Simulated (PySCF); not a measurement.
**C2H5BCl2 (SMILES CCB(Cl)Cl): density, localisation and related maps**

The calculation's input:

```
{"job": {"kind": "nmr", "xc": "PBE0", "basis": "pcSseg-1"}, "charge": 0, "multiplicity": 1}
B      0.594882     1.096468     0.569932
Cl     2.349528     1.141120     0.584456
Cl    -0.260820     2.621619     0.412168
C     -0.178895    -0.259952     0.601208
C     -0.362323    -0.786591    -0.829992
H     -1.163966    -0.118837     1.073207
H      0.378582    -0.998356     1.199410
H     -0.887898    -1.753456    -0.833318
H     -0.951529    -0.085890    -1.441643
H      0.607088    -0.932885    -1.331018
```

Command:

```sh
OMP_NUM_THREADS=1 python probes_run.py task.json out
```

Geometry: PBE0-D3(BJ)/def2-SVP.

Method: PySCF, PBE0/pcSseg-1, SCF density, gas phase, non-relativistic.

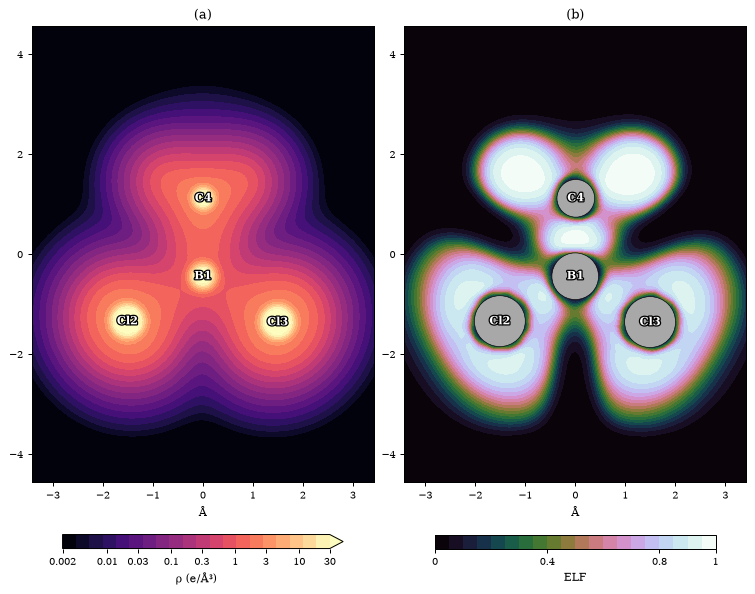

Figure 1. (a) total electron density; (b) electron localisation function on the plane of atoms Cl2, B1 and Cl3. Grey discs cover the atomic cores in the ELF map.

### What does the map show?

Atoms in the plane: B, Cl and C.
C–B (1.56 Å): ρ at the midpoint is about 1.5 e/Å³; the ELF peaks at about 1 between the atoms, as expected for localised, covalent bonding.
B–Cl (1.76 Å): ρ is about 1.3 e/Å³ halfway; the ELF peaks at about 0.90 between the atoms (a polar covalent bond).
The ELF also peaks beside Cl3 and Cl2, away from the bonds: lone-pair regions.

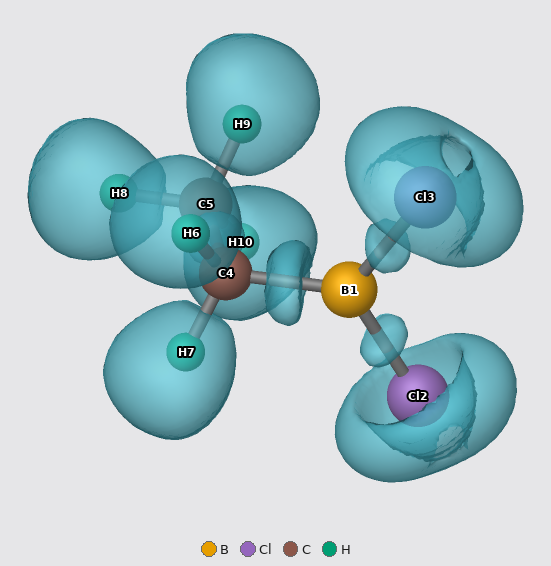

Figure 2. Isosurface of the ELF at 0.85 (cyan), seen at an oblique angle. Core shells and regions of very low density are left out.

### Identify the bonds, lone pairs and shells in this picture.

The surface consists of one region between bonded B–C atoms (shared pairs), two regions between bonded B–Cl atoms (shared pairs), one region between bonded C–C atoms (shared pairs), five regions around hydrogen nuclei and two rings or bowls of non-bonding electrons around Cl. Profiles from the grid: C–C (1.54 Å): the ELF peaks at about 0.95 between the atoms: a shared electron pair.

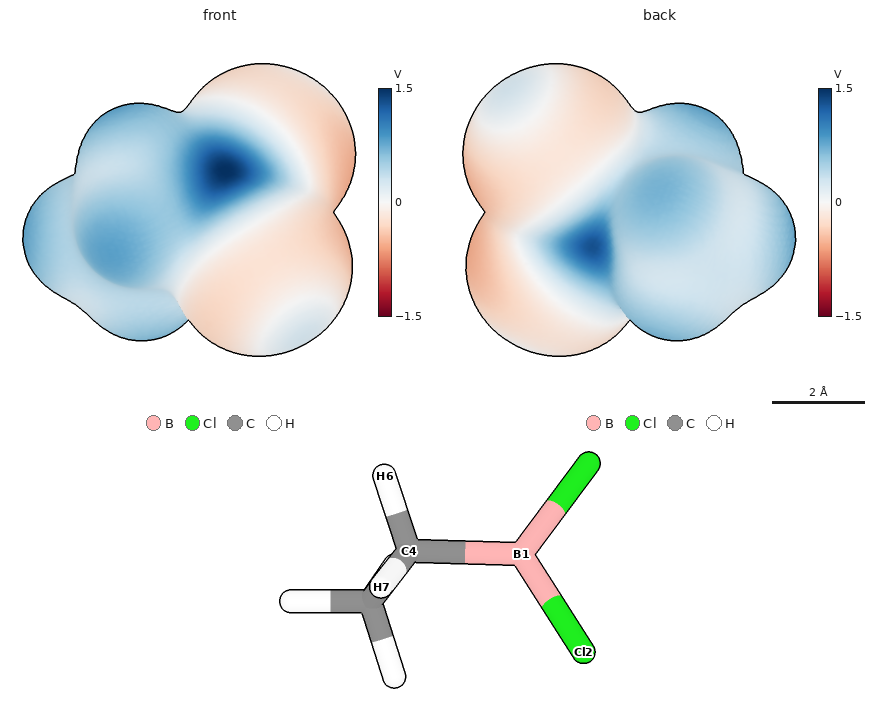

Figure 3. The molecular electrostatic potential painted on the density surface at 0.002 e/bohr³, seen from the front and from behind; the colour scale runs from red (negative) to blue (positive). The bare structure is drawn below in the same view.

### Describe the electrostatic potential map.

The most negative region (about −0.5 V) lies over Cl2 and Cl3, the most positive (about +1.4 V) over B1. Cl2 shows a σ-hole: about +0.2 V at the tip opposite its bond, against about −0.3 V on its flanks. Cl3 shows a σ-hole: about +0.2 V at the tip opposite its bond, against about −0.3 V on its flanks.

Time and hardware: the PBE0/pcSseg-1 NMR shielding run behind this (10 atoms in its input) took 33 s of wall time on one thread of Intel Xeon at 2.5 GHz, with a peak memory of 0.68 GiB. The host was shared, so the time is rough.
